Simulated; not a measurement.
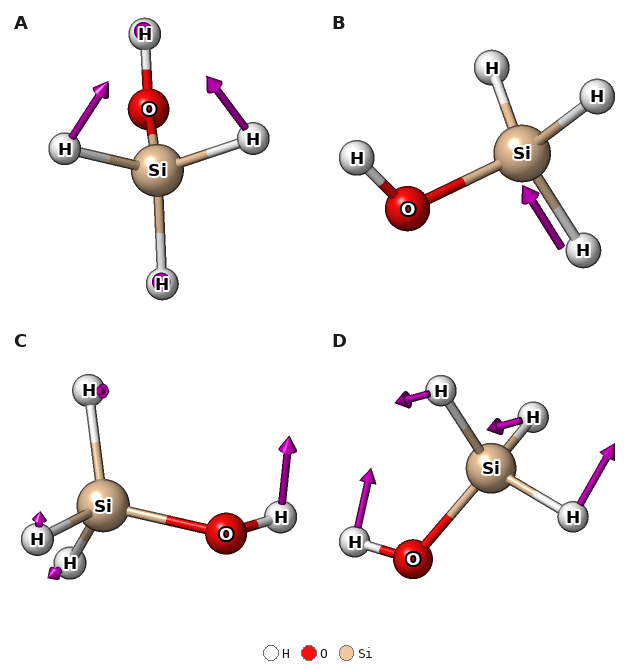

4 normal modes of one molecule or complex, as arrows. Harmonic vibrations computed with RKS PBE0-D4/def2-TZVP at a stationary point of the same level.

### Match the panels to the wavenumbers 193 cm⁻¹, 680 cm⁻¹, 967 cm⁻¹, 2260 cm⁻¹.

A: 967 cm⁻¹, H–Si–H bending
B: 2260 cm⁻¹, Si–H stretching
C: 193 cm⁻¹, a torsion or out-of-plane motion in which bond lengths and bond angles hardly change
D: 680 cm⁻¹, H–Si–O bending

The PBE0-D4/def2-TZVP vibrational analysis behind this (6 atoms in its input) needed 8 s (wall time) on 8 threads of Arm Neoverse V1. The host was shared, so the time is rough. The program was a development build.
